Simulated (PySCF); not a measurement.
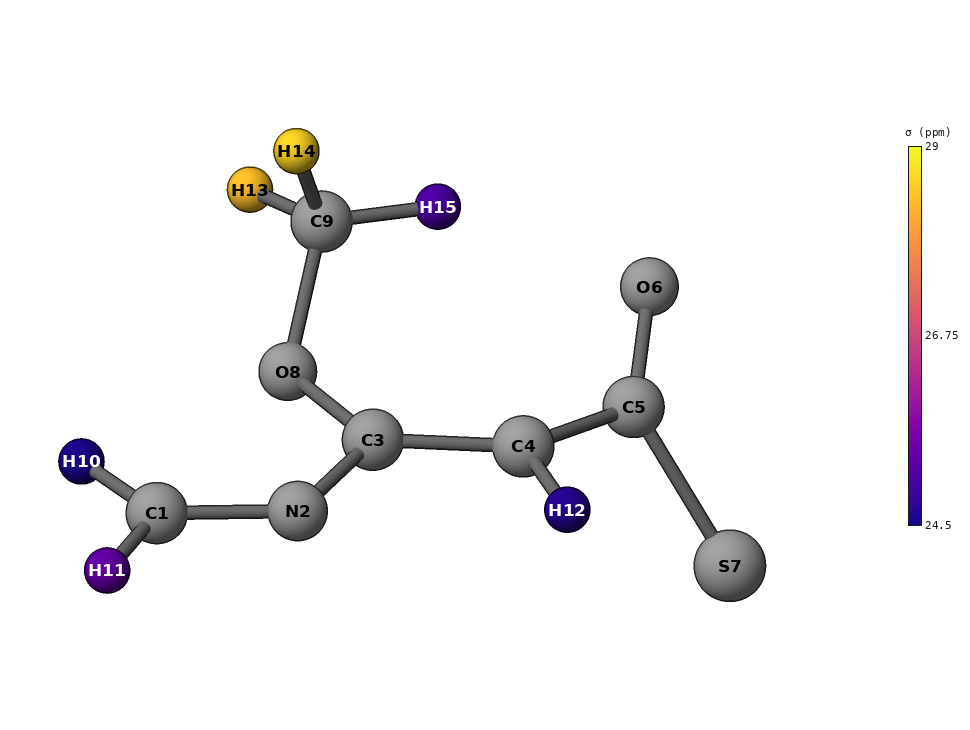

Atoms are coloured by their isotropic NMR shieldings (H only, the others grey). Charge −1, singlet. The geometry was computed by an optimisation with GFN2-xTB. No frequency run is at hand to confirm it as a minimum. Level of theory: GIAO PBE0/pcSseg-1 NMR shielding, non-relativistic, gas phase (PySCF 2.14.0).

Which H atom is the most shielded (lowest chemical shift)?

H14 (28.60 ppm).

Which H atom is the least shielded (highest chemical shift)?

H10 (24.59 ppm).

How wide is the range of H shifts?

4.01 ppm.

List the isotropic NMR shieldings of the H atoms.

```json
{"atom": "H10", "σ (ppm)": "24.59"}
{"atom": "H11", "σ (ppm)": "25.34"}
{"atom": "H12", "σ (ppm)": "24.71"}
{"atom": "H13", "σ (ppm)": "28.38"}
{"atom": "H14", "σ (ppm)": "28.60"}
{"atom": "H15", "σ (ppm)": "25.09"}
```

The PBE0/pcSseg-1 NMR shielding run behind this (15 atoms in its input) took 37 s (wall time) on one thread of Arm Neoverse V1, with a peak memory of 0.86 GiB. The host was shared with other jobs.
